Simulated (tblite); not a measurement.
# C5H14OSi2: the cost of one run

Programs: tblite 0.8.0 and PySCF 2.14.0, with density-fitted response routines of our own. Each step states its level of theory. These are calculated values for one molecule, in the gas phase or a continuum, unless marked as measured. Atoms count from 0, in the outputs and in this text.

## (1) Starting geometry

22 atoms, charge 0, multiplicity 1; geometry from: force field or distance geometry start.

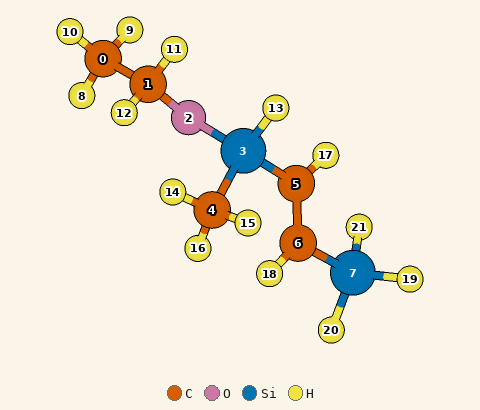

As it starts; carbon orange, oxygen pink, silicon blue, hydrogen yellow, atoms numbered.

## (2) Geometry optimisation with GFN2-xTB

What the job is given:

```
{"job": {"kind": "relax", "xc": "GFN2-xTB", "basis": "xTB"}, "charge": 0, "multiplicity": 1}
C     -3.483100     1.250900     0.032600
C     -2.613900     0.031100     0.271100
O     -1.304800     0.517500     0.334300
Si    -0.154200    -0.710300     0.597400
C     -0.040900    -1.852900    -0.857000
C      1.441700     0.138500     0.862000
C      2.376300     0.103700    -0.086700
Si     3.965000     0.991400     0.255700
H     -3.157000     1.761800    -0.887800
H     -3.312100     1.935400     0.913100
H     -4.539800     0.901300    -0.024800
H     -2.820800    -0.467600     1.234100
H     -2.747500    -0.685400    -0.563100
H     -0.450900    -1.518800     1.776900
H     -1.059600    -2.178400    -1.155600
H      0.559600    -2.731100    -0.544400
H      0.436800    -1.300700    -1.694600
H      1.628200     0.662000     1.775500
H      2.241900    -0.419700    -1.024200
H      4.807300     0.040900     0.996300
H      4.578500     1.414800    -1.003700
H      3.638900     2.135100     1.114600
```

The run is started by

```console
$ OMP_NUM_THREADS=1 python probes_run.py task.json out
```

The driver reads the jobs from task.json and runs them one after another.

**Question.** How long does this first job take on 1 thread of Arm Neoverse N1, shared host, and how much memory does it need?

About 3.1 s, with a peak of 0.18 GiB.
